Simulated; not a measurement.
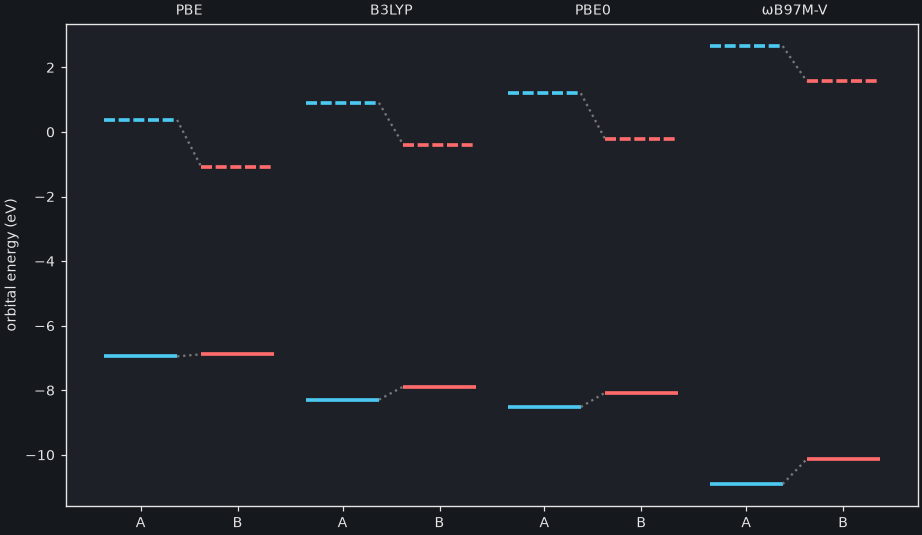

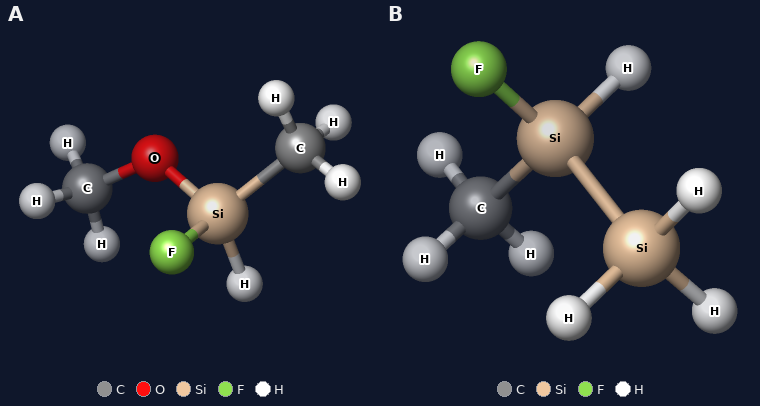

One change: A, C₂H₇FOSi (SMILES CO[Si@@H](C)F), becomes B, CH₇FSi₂ (SMILES C[Si@@H](F)[SiH3]). CH₃O (bound through O) on Si is replaced by SiH₃. HOMO (solid) and LUMO (dashed) computed in def2-TZVPP at PBE0-D4/def2-TZVP geometries, both minima by their frequencies, gas phase. Empty levels above zero depend strongly on the basis.

What does the change do to HOMO and LUMO?

PBE: the HOMO rises by 0.06 eV, the LUMO falls by 1.46 eV, and the separation goes from 7.32 to 5.80 eV. B3LYP: the HOMO rises by 0.40 eV, the LUMO falls by 1.30 eV, and the separation goes from 9.19 to 7.49 eV. PBE0: the HOMO rises by 0.44 eV, the LUMO falls by 1.41 eV, and the separation goes from 9.71 to 7.86 eV. ωB97M-V: the HOMO rises by 0.78 eV, the LUMO falls by 1.09 eV, and the separation goes from 13.56 to 11.69 eV.

Do the functionals agree on the effect?

They agree on the direction for both levels; the HOMO shift lies between 0.06 and 0.78 eV and the LUMO shift between −1.46 and −1.09 eV, while the separations themselves differ by up to 6.2 eV between functionals.

Caveats: one conformer of each flexible molecule.
